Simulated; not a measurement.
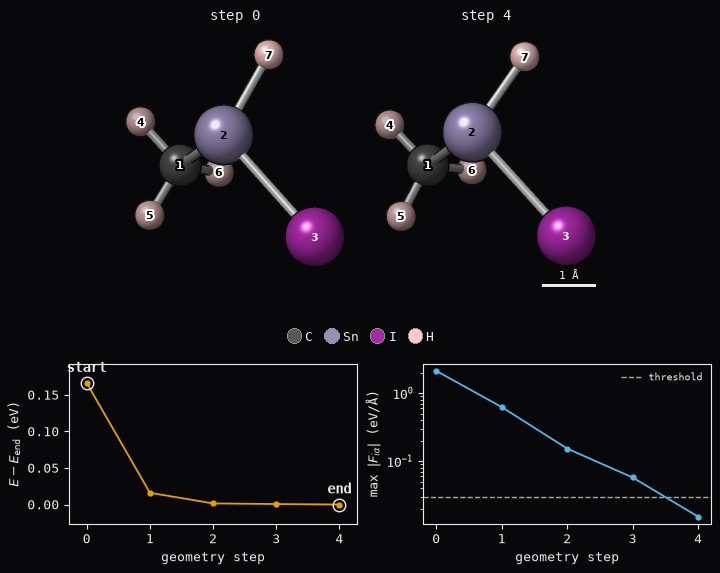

First and last geometry of a relaxation of CH4ISn (multiplicity 2) (coarse preliminary run), with the history of the run. A ball-and-stick model, seen from a free direction.

The start comes from a force field.

Computed with an electronic-structure code, UKS PBE-D4/def2-SVP.

Input file:
```yaml
crystal:
  periodic: [false, false, false]
  atoms:
    - {symbol: C, position_ang: [-0.720400, 0.624300, -0.106100]}
    - {symbol: Sn, position_ang: [1.165600, -0.167900, 0.258000]}
    - {symbol: I, position_ang: [0.854400, -2.496900, 1.634900]}
    - {symbol: H, position_ang: [-0.585800, 1.627200, -0.688400]}
    - {symbol: H, position_ang: [-1.275700, 0.863900, 0.829300]}
    - {symbol: H, position_ang: [-1.371100, -0.034100, -0.711600]}
    - {symbol: H, position_ang: [1.994200, -0.484400, -1.261800]}
basis:
  gaussian: {orbitals: def2-SVP}
magnetization: {spin_polarized: true, initial_magnetization: 1}
hamiltonian: {xc: pbe, dispersion: d4}
relax: {f_tol: 0.03, max_steps: 200}
```

Question: Did the run converge, and what did it change?

Answer: It converged. The energy falls by 0.166 eV in 4 geometry steps. Largest force component: 2.1 eV/Å at the start, 0.015 eV/Å at the end. H7 moves most after the best rigid fit: 0.10 Å. By element the largest moves are H 0.10 Å, Sn 0.10 Å, C 0.08 Å, I 0.04 Å. Near-neighbour distances that change, for instance: C1–Sn2 2.078 → 2.201 Å, C1–H4 1.167 → 1.107 Å, Sn2–I3 2.723 → 2.753 Å, C1–H5 1.114 → 1.105 Å. Among the angles between lasting bonds that change: Sn2–C1–H6 113.8° → 107.1°, I3–Sn2–H7 109.7° → 104.4°, H4–C1–H5 107.0° → 110.4°. The run took roughly 27 core-seconds on a shared host.
